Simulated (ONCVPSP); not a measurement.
# Gadolinium: generating and testing an ONCV potential

Task: generate the file, and judge it by its errors in other configurations, its logarithmic derivatives, its ghosts and its cutoff.

Method: ONCVPSP 4.0.1.1 (patched build), PBEsol, scalar-relativistic.

**1. Starting point**

Typed settings, in words:

```
element                 : gadolinium (Gd, Z = 64)
type                    : optimised norm-conserving Vanderbilt (ONCV)
frozen core             : [Kr] 4d10
valence charge          : 18
reference configuration : 4f7 5s2 5p6 5d1 6s1 (charge +1)
partial waves           : 5s+6s: rc 2.10 bohr, ncon 4, nbas 7, qcut 5.5 1/bohr, 2 projectors; 5p: rc 1.60 bohr, ncon 4, nbas 7, qcut 5.6 1/bohr, 2 projectors, debl 1.2 Ha; 5d: rc 2.65 bohr, ncon 4, nbas 9, qcut 6 1/bohr, 2 projectors, debl 2.9 Ha; 4f: rc 1.20 bohr, ncon 4, nbas 8, qcut 12.5 1/bohr, local
local potential         : the f channel
core correction         : polynomial model core, fcfact 0.2
```

An earlier all-electron run gives the scale for the radii.

All-electron outer shells of the reference configuration (PBEsol, scalar-relativistic, ld1.x):

```tsv
shell	level (eV)	outermost node (bohr)	outermost maximum (bohr)
4d	-153.95	0.27	0.56
5s	-56.12	0.65	1.20
5p	-33.63	0.70	1.35
4f	-15.08	–	0.56
6s	-9.30	1.59	3.21
5d	-8.43	0.79	1.92
6p	-5.71	1.90	4.07
```

**2. Generating the potential**

Gd.dat reads:

```
# ATOM AND REFERENCE CONFIGURATION
# atsym  z   nc   nv     iexc    psfile
  Gd 64.00    9    5  -116133      upf
#
#   n    l    f
    1    0    2.00
    2    0    2.00
    2    1    6.00
    3    0    2.00
    3    1    6.00
    3    2   10.00
    4    0    2.00
    4    1    6.00
    4    2   10.00
    4    3    7.00
    5    0    2.00
    5    1    6.00
    5    2    1.00
    6    0    1.00
#
# PSEUDOPOTENTIAL AND OPTIMIZATION
# lmax
    3
#
#   l,   rc,      ep,       ncon, nbas, qcut
    0    2.10    0.00    4    7    5.50
    1    1.60    0.00    4    7    5.60
    2    2.65    0.00    4    9    6.00
    3    1.20    0.00    4    8   12.50
#
# LOCAL POTENTIAL
# lloc, lpopt,  rc(5),   dvloc0
    3    5    1.20    0.00
#
# VANDERBILT-KLEINMAN-BYLANDER PROJECTORs
# l, nproj, debl
    0    2    1.40
    1    2    1.20
    2    2    2.90
    3    0    1.70
#
# MODEL CORE CHARGE
# icmod, fcfact, rcfact
    1    0.20    0.00
#
# LOG DERIVATIVE ANALYSIS
# epsh1, epsh2, depsh
   -4.00    5.00    0.02
#
# OUTPUT GRID
# rlmax, drl
    6.00    0.01
#
# TEST CONFIGURATIONS
# ncnf
    4
# nvcnf
#   n    l    f
    5
    4    3    7.00
    5    0    2.00
    5    1    6.00
    5    2    1.00
    6    0    2.00
#
    5
    4    3    7.00
    5    0    2.00
    5    1    6.00
    5    2    1.00
    6    0    0.00
#
    5
    4    3    7.00
    5    0    2.00
    5    1    6.00
    5    2    0.00
    6    0    0.00
#
    5
    4    3    7.00
    5    0    2.00
    5    1    6.00
    5    2    2.00
    6    0    1.00
#
```

The run is started by

```sh
$ oncvpsp.x < Gd.dat > Gd.out
```

Output in Gd.out (without the consistency checks and plot data):

```text
ONCVPSP  (Optimized Norm-Conservinng Vanderbilt PSeudopotential)
scalar-relativistic version 4.0.1.1, modified

#   n    l    f        energy (Ha)
    1    0    2.00    -1.8407892E+03
    2    0    2.00    -3.0414575E+02
    2    1    6.00    -2.7070629E+02
    3    0    2.00    -6.7600398E+01
    3    1    6.00    -5.7243071E+01
    3    2   10.00    -4.3567065E+01
    4    0    2.00    -1.3793915E+01
    4    1    6.00    -1.0379465E+01
    4    2   10.00    -5.6576326E+00
    4    3    7.00    -5.5436246E-01
    5    0    2.00    -2.0625872E+00
    5    1    6.00    -1.2357333E+00
    5    2    1.00    -3.0995703E-01
    6    0    1.00    -3.4166530E-01

Reference configufation results
  iterations    30
  all-electron total energy (Ha)   -1.12670305D+04

Begin loop to  construct optimized pseudo wave functions
and semi-local pseudopoentials for all angular momenta

Calculating optimized projector #   1

 for l=   0

    Fraction of norm inside rc  0.943180
    Optimizing pswf for qcut=   5.50 a_B^-1,  ecut=  15.13 Ha
    Residual kinetic energy error=  1.43D-05 Ha

    Energy error per electron        Cutoff
         Ha          eV             Ha
         0.01000     0.27211        8.35
         0.00100     0.02721       11.23
         0.00010     0.00272       13.43
         0.00001     0.00027       17.64

Calculating optimized projector #   2

 for l=   0

    Fraction of norm inside rc  0.071652
    Optimizing pswf for qcut=   5.50 a_B^-1,  ecut=  15.13 Ha
    Residual kinetic energy error=  1.96D-05 Ha

    Energy error per electron        Cutoff
         Ha          eV             Ha
         0.01000     0.27211        6.59
         0.00100     0.02721       10.70
         0.00010     0.00272       13.41
         0.00001     0.00027       18.16

WARNING wellstate: negative energy specified for n= 6 l=  1
WARNING scattering state with energy  0.25000000
WARNING will be used for the first projector

   Wellstate for l =  1  n =  6
     eigenvalue =   0.2500
     asymptotic potential =   0.7500
     half-point radius =  3.1230

Calculating optimized projector #   1

 for l=   1

    Fraction of norm inside rc  0.582255
    Optimizing pswf for qcut=   5.61 a_B^-1,  ecut=  15.73 Ha
    Residual kinetic energy error=  2.16D-03 Ha

    Energy error per electron        Cutoff
         Ha          eV             Ha
         0.01000     0.27211       11.79
         0.00100     0.02721       24.82
         0.00010     0.00272       53.19
         0.00001     0.00027       63.27

Calculating optimized projector #   2

 for l=   1

    Fraction of norm inside rc  0.109808
    Optimizing pswf for qcut=   5.61 a_B^-1,  ecut=  15.73 Ha
    Residual kinetic energy error=  1.20D-03 Ha

    Energy error per electron        Cutoff
         Ha          eV             Ha
         0.01000     0.27211        9.65
         0.00100     0.02721       16.18
         0.00010     0.00272       31.81
         0.00001     0.00027       65.28

   Wellstate for l =  2  n =  8
     eigenvalue =   2.5900
     asymptotic potential =   3.0900
     half-point radius =  4.6993

Calculating optimized projector #   1

 for l=   2

    Fraction of norm inside rc  0.610381
    Optimizing pswf for qcut=   6.00 a_B^-1,  ecut=  17.99 Ha
    Residual kinetic energy error=  5.29D-09 Ha

    Energy error per electron        Cutoff
         Ha          eV             Ha
         0.01000     0.27211        6.29
         0.00100     0.02721        8.90
         0.00010     0.00272       11.20
         0.00001     0.00027       13.16

Calculating optimized projector #   2

 for l=   2

    Fraction of norm inside rc  0.172145
    Optimizing pswf for qcut=   6.00 a_B^-1,  ecut=  17.99 Ha
    Residual kinetic energy error=  1.51D-07 Ha

    Energy error per electron        Cutoff
         Ha          eV             Ha
         0.01000     0.27211        8.42
         0.00100     0.02721       11.02
         0.00010     0.00272       12.75
         0.00001     0.00027       13.86

Calculating optimized projector #   1

 for l=   3

    Fraction of norm inside rc  0.813754
    Optimizing pswf for qcut=  12.52 a_B^-1,  ecut=  78.31 Ha
    Residual kinetic energy error=  6.12D-04 Ha

    Energy error per electron        Cutoff
         Ha          eV             Ha
         0.01000     0.27211       67.17
         0.00100     0.02721       76.38
         0.00010     0.00272      174.52
         0.00001     0.00027      241.07

Construct Vanderbilt / Kleinmman-Bylander projectors

B matrix Hermiticity error, ll=   0
   1   2    1.6263E-04

  Orthonormal projector coefficients  2.3555E+01  1.2163E+00

B matrix Hermiticity error, ll=   1
   1   2    1.7730E-04

  Orthonormal projector coefficients  2.0772E+01  1.6039E+00

B matrix Hermiticity error, ll=   2
   1   2    1.2352E-04

  Orthonormal projector coefficients  1.4306E+01  6.3621E-01

Model core correction analysis
  based on d2Exc/dn_idn_j

d2excae - all-electron derivatives

   -2.018654D-02   -1.247621D-02   -9.375671D-03   -3.437176D-03
   -1.132233D-03
   -1.247024D-02   -2.549856D-02   -2.236083D-02   -9.313951D-03
   -1.671106D-03
   -9.371893D-03   -2.238907D-02   -2.251302D-02   -1.242963D-02
   -2.006365D-03
   -3.514518D-03   -9.576258D-03   -1.297658D-02   -1.228182D-02
   -3.049847D-03
   -1.267701D-03   -2.032142D-03   -2.901756D-03   -4.376363D-03
   -2.029923D-03

d2excps - pseudofunction derivatives with no core correction

   -4.823809D-02   -2.245125D-02   -1.312195D-02   -4.091039D-03
   -2.201831D-03
   -2.244602D-02   -2.564942D-02   -2.272571D-02   -9.600630D-03
   -1.798530D-03
   -1.311841D-02   -2.275386D-02   -2.381198D-02   -1.288608D-02
   -2.055592D-03
   -4.168489D-03   -9.863048D-03   -1.343330D-02   -1.234384D-02
   -3.094942D-03
   -2.337485D-03   -2.159658D-03   -2.951413D-03   -4.422382D-03
   -2.044260D-03

rms 2nd derivative error    6.386628E-03

Polynomial model core charge

d2excps - pseudofunction derivatives with core correction

   -2.959394D-02   -1.595399D-02   -1.056671D-02   -3.632758D-03
   -1.485533D-03
   -1.594818D-02   -2.190833D-02   -2.079835D-02   -9.221215D-03
   -1.425429D-03
   -1.056295D-02   -2.082642D-02   -2.268483D-02   -1.267572D-02
   -1.871455D-03
   -3.710119D-03   -9.483454D-03   -1.322263D-02   -1.231752D-02
   -3.056122D-03
   -1.621032D-03   -1.786402D-03   -2.766769D-03   -4.382809D-03
   -2.005284D-03

rms 2nd derivative error    2.314766E-03

Pseudoatom total energy -109.151602

Diagnostic tests using Vanderbilt-Kleinman-Bylander pseudopotentials
  1 or more projectors used as specified by nproj input data

   l    rcore       rmatch      e in        delta e   norm test  slope test

   0   2.1016952   2.1655072  -2.0625872   0.0000012   1.0001388   1.0001337
   0   2.1016952   2.1655072  -0.3416653   0.0000023   1.0000298   1.0000246

   1   1.6056859   1.6544380  -1.2357333  -0.0000051   1.0001283   1.0001580
   1   1.6056859   1.6544380   0.2500000   0.0000070   1.0002636   1.0002636

   2   2.6539393   2.7345186  -0.3099570  -0.0000001   1.0000192   1.0000224
   2   2.6539393   2.7345186   2.5900430   0.0000215   1.0001487   1.0001487

   3   1.2049181   1.2415020  -0.5543625   0.0000063   1.0000053   0.9999893

 Testing for bound ghosts
   n   l    E NL Schr. Eq   E Basis Diag.   E Cutoff

       0                      -13.132067     43.10  WARNING - GHOST(-)
   1   0       -2.062586       -2.056121     43.10
   2   0       -0.341663       -0.317515     43.10

       1                       -2.804232     86.06  WARNING - GHOST(-)
   2   1       -1.235738       -1.234037     86.06

   3   2       -0.309957       -0.308509     62.89

 Testing for highly-localized positive-energy ghosts
       l    <radius>/rc     E Basis Diag.   E Cutoff

       2        0.432315        4.824547     62.89  WARNING - GHOST(+)

Test configuration 0

   n   l     f        eae           eps        diff
   1   0  2.0000-1840.78921676
   2   0  2.0000 -304.14575020
   2   1  6.0000 -270.70629258
   3   0  2.0000  -67.60039839
   3   1  6.0000  -57.24307135
   3   2 10.0000  -43.56706461
   4   0  2.0000  -13.79391505
   4   1  6.0000  -10.37946478
   4   2 10.0000   -5.65763261
   4   3  7.0000   -0.55436246   -0.55435618    6.28D-06
   5   0  2.0000   -2.06258721   -2.06258601    1.20D-06
   5   1  6.0000   -1.23573325   -1.23573833   -5.08D-06
   5   2  1.0000   -0.30995703   -0.30995715   -1.24D-07
   6   0  1.0000   -0.34166530   -0.34166301    2.29D-06

    Total energies and differences
      AE_ref= -1.12670305D+04  AE_tst= -1.12670305D+04  dif=  0.00D+00
      PS_ref= -1.09151602D+02  PS_tst= -1.09151602D+02  dif= -2.84D-14
      PSP excitation error=  2.84D-14

Test configuration 1

   n   l     f        eae           eps        diff
   1   0  2.0000-1840.55421972
   2   0  2.0000 -303.91189634
   2   1  6.0000 -270.47236831
   3   0  2.0000  -67.36687445
   3   1  6.0000  -57.00953919
   3   2 10.0000  -43.33354473
   4   0  2.0000  -13.56030274
   4   1  6.0000  -10.14583502
   4   2 10.0000   -5.42402273
   4   3  7.0000   -0.32090848   -0.31991276    9.96D-04
   5   0  2.0000   -1.82886041   -1.82864682    2.14D-04
   5   1  6.0000   -1.00234872   -1.00244219   -9.35D-05
   5   2  1.0000   -0.09388833   -0.09398048   -9.21D-05
   6   0  2.0000   -0.15246385   -0.15243923    2.46D-05

    Total energies and differences
      AE_ref= -1.12670305D+04  AE_tst= -1.12672757D+04  dif= -2.45D-01
      PS_ref= -1.09151602D+02  PS_tst= -1.09396927D+02  dif= -2.45D-01
      PSP excitation error=  4.98D-05

Test configuration 2

   n   l     f        eae           eps        diff
   1   0  2.0000-1841.06429095
   2   0  2.0000 -304.41909003
   2   1  6.0000 -270.97975132
   3   0  2.0000  -67.87287463
   3   1  6.0000  -57.51556492
   3   2 10.0000  -43.83959172
   4   0  2.0000  -14.06657003
   4   1  6.0000  -10.65217943
   4   2 10.0000   -5.93037262
   4   3  7.0000   -0.82668839   -0.82825637   -1.57D-03
   5   0  2.0000   -2.33525183   -2.33554558   -2.94D-04
   5   1  6.0000   -1.50664037   -1.50654007    1.00D-04
   5   2  1.0000   -0.55634277   -0.55618521    1.58D-04

    Total energies and differences
      AE_ref= -1.12670305D+04  AE_tst= -1.12665878D+04  dif=  4.43D-01
      PS_ref= -1.09151602D+02  PS_tst= -1.08708774D+02  dif=  4.43D-01
      PSP excitation error= -1.37D-04

Test configuration 3

   n   l     f        eae           eps        diff
   1   0  2.0000-1841.48125583
   2   0  2.0000 -304.83811028
   2   1  6.0000 -271.39885983
   3   0  2.0000  -68.28726683
   3   1  6.0000  -57.93001612
   3   2 10.0000  -44.25480413
   4   0  2.0000  -14.48092876
   4   1  6.0000  -11.06690527
   4   2 10.0000   -6.34576070
   4   3  7.0000   -1.24011664   -1.23957408    5.43D-04
   5   0  2.0000   -2.74646710   -2.74587551    5.92D-04
   5   1  6.0000   -1.90659129   -1.90691761   -3.26D-04

    Total energies and differences
      AE_ref= -1.12670305D+04  AE_tst= -1.12658604D+04  dif=  1.17D+00
      PS_ref= -1.09151602D+02  PS_tst= -1.07981218D+02  dif=  1.17D+00
      PSP excitation error= -3.32D-04

Test configuration 4

   n   l     f        eae           eps        diff
   1   0  2.0000-1840.50460537
   2   0  2.0000 -303.85976326
   2   1  6.0000 -270.42031398
   3   0  2.0000  -67.31588545
   3   1  6.0000  -56.95853959
   3   2 10.0000  -43.28225759
   4   0  2.0000  -13.50888966
   4   1  6.0000  -10.09421402
   4   2 10.0000   -5.37194711
   4   3  7.0000   -0.26875397   -0.27016691   -1.41D-03
   5   0  2.0000   -1.77565819   -1.77648874   -8.31D-04
   5   1  6.0000   -0.95294579   -0.95290080    4.50D-05
   5   2  2.0000   -0.06469924   -0.06461355    8.57D-05
   6   0  1.0000   -0.13577284   -0.13588648   -1.14D-04

    Total energies and differences
      AE_ref= -1.12670305D+04  AE_tst= -1.12672105D+04  dif= -1.80D-01
      PS_ref= -1.09151602D+02  PS_tst= -1.09331564D+02  dif= -1.80D-01
      PSP excitation error= -9.53D-05
```

It took 7.6 s on 1 thread of Neoverse-N1, shared host.

The projector energies used in the p channel were -1.236, 0.250 Ha; the program set a typed value aside.

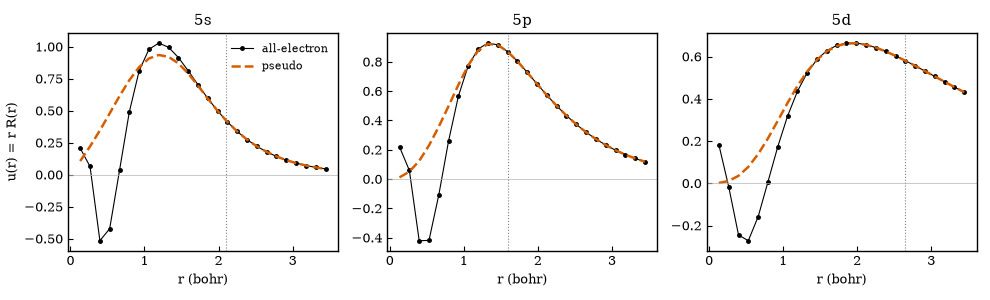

Bound waves of the atom and their pseudo partners (5s, 5p, 5d), with the matching radii dotted. The curves join 26 sampled radii, too few to resolve the innermost nodes.

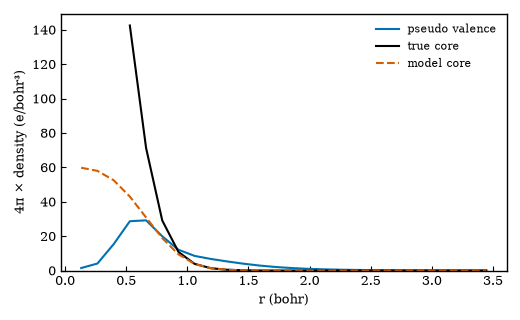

Valence density, true core and model core. The true core is left out near the nucleus, where the program caps it.

**3. The configuration tests of the same run**

Energies count from the reference configuration 4f7 5s2 5p6 5d1 6s1; the error is all-electron less pseudo.

```tsv
valence configuration	charge	ΔE all-electron (eV)	error AE − PS (meV)
4f7 5s2 5p6 5d1 6s2	0	-6.674	+1.4
4f7 5s2 5p6 5d1 6s0	+2	12.046	-3.7
4f7 5s2 5p6 5d0 6s0	+3	31.839	-9.0
4f7 5s2 5p6 5d2 6s1	0	-4.900	-2.6
```

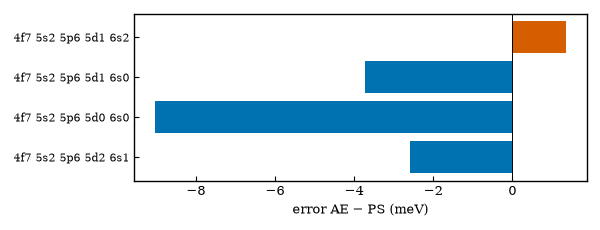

Error of the potential in each test configuration.

**4. Scattering by logarithmic derivatives**

Taken from the files of the generation run. The phase is arctan(r·R′/R) of the radial function R, unwrapped, with energies in Ha. A pole is an energy at which the radial function vanishes at the test radius. The pseudo phase is shifted by a multiple of π to meet the all-electron one at the reference energy. Levels narrower than the energy grid can be missing from the poles. The last column is the largest difference on the grid between −0.5 and +0.5 Ha.

| channel | radius (bohr) | reference (Ha) | poles AE | poles PS | window around the reference with phases within 0.05 rad (Ha) | largest difference near zero (rad) |
| --- | --- | --- | --- | --- | --- | --- |
| s | 2.13 | -0.34 | -1.76, 4.09 | -1.76, 3.87 | below 5.0 | 0.001 |
| p | 1.63 | -1.24 | 1.00 | -2.80, 1.00 | above -2.8 | 0.000 |
| d | 2.69 | -0.31 | 0.19, 3.57 | 0.18, 3.55, 4.89 | below 4.5 | 0.000 |
| f | 1.22 | -0.55 | 0.36 | 0.54 | -1.0 to 0.7 | 0.033 |

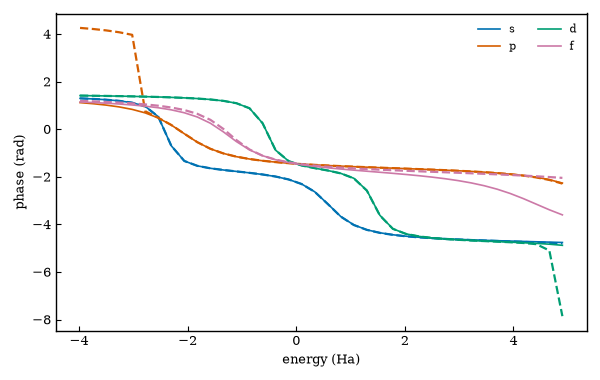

Phases by channel: all-electron solid, pseudo dashed.

**5. Convergence and ghost test**

Read off the output, the cutoffs (Ha) at which the residual kinetic energy of the hardest occupied pseudo-wave falls to 1 and 0.1 mHa per electron: 76 Ha and 175 Ha.

The program's own ghost test: GHOST(-) flagged for s at -357.3 eV, p at -76.3 eV; GHOST(+) flagged for d at 131.3 eV.

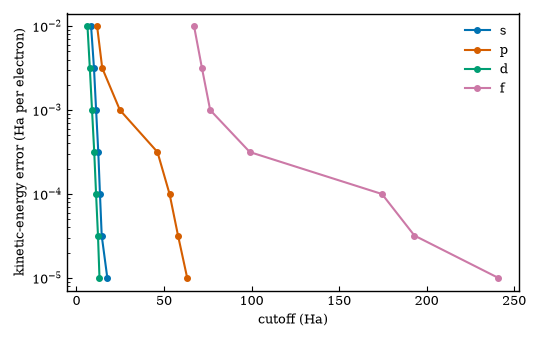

Convergence profile of the first projector's wave in each channel.

**6. What came out**

```
                                                quantity                              value
  cutoffs for 1 and 0.1 mHa per electron, occupied waves                   76 Ha and 175 Ha
                                            bound ghosts    s at -357.34 eV, p at -76.31 eV
                                          GHOST(+) flags                        d at 131 eV
                            largest test error (AE − PS)  -9.0 meV, for 4f7 5s2 5p6 5d0 6s0
largest phase difference near zero energy, channels read                          0.033 rad
 rms error of d²Exc/dn², without and with the model core                  6.39 and 2.31 mHa
                 projector energies reset by the program                p: -1.236, 0.250 Ha
```

In words: It has a bound ghost (s, p), a state that the atom doesn't have, and that rules the file out. Close by lies the frozen 4s level (-375.4 eV). By total energies transferability is good: the largest error is 9.0 meV on 31.8 eV, for 4f7 5s2 5p6 5d0 6s0. Atomic tests can pass in spite of a ghost, since they solve only for the levels asked. The potential is very hard: the looser tolerance needs 76 Ha. At the looser tolerance the 4f wave is the slowest; 5p needs 25 Ha. Near zero energy the largest phase difference among the channels read is 0.03 rad, in the f channel. The pseudo curves have a pole with no partner nearby in the atom's: p at -2.80 Ha. The program also flags highly localised states, GHOST(+) (d). All of this concerns the isolated atom, not yet a solid.
